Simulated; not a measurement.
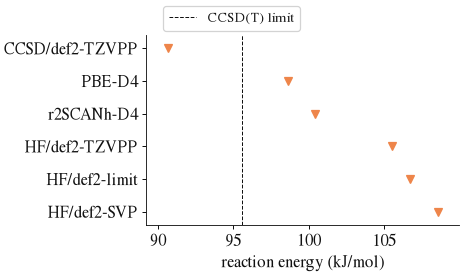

Electronic reaction energy of SnHOCl ([OH][Sn][Cl]) [singlet] + NH₃ (N) → SnNH₃O ([NH2][Sn][OH]) [singlet] + HCl (Cl) (SMILES in brackets) at several levels (functionals in def2-TZVPP unless a basis is named), isolated molecules at PBE0-D4 triple-zeta geometries, minima by their frequencies, no zero-point or thermal terms. The line is frozen-core CCSD(T) at the basis limit (MP2 extrapolated from triple and quadruple zeta, plus CCSD(T) less MP2 in a smaller set). The distance of CCSD/def2-TZVPP and HF/def2-SVP to the limit includes basis error. Core potentials past Kr. The limit lies 5.9 kJ/mol from CCSD(T)/def2-TZVPP, so the line itself is uncertain by a part of that.

Which level comes closest to the line (CCSD(T) limit), and which misses most?

Answer. Closest PBE-D4 (98.6 kJ/mol), against 95.5 kJ/mol; farthest HF/def2-SVP (108.5 kJ/mol).

Give the values.

Answer.
```
          level  kJ/mol  less CCSD(T) limit
CCSD/def2-TZVPP    90.6                −4.9
         PBE-D4    98.6                 3.1
     r2SCANh-D4   100.4                 4.8
  HF/def2-TZVPP   105.5                10.0
  HF/def2-limit   106.7                11.2
    HF/def2-SVP   108.5                13.0
  CCSD(T) limit    95.5                 0.0
```

Note: outer-core shells are correlated without core-valence functions, which makes the correlated values less sure; spin-orbit coupling is left out, and with Sn it can shift these values.
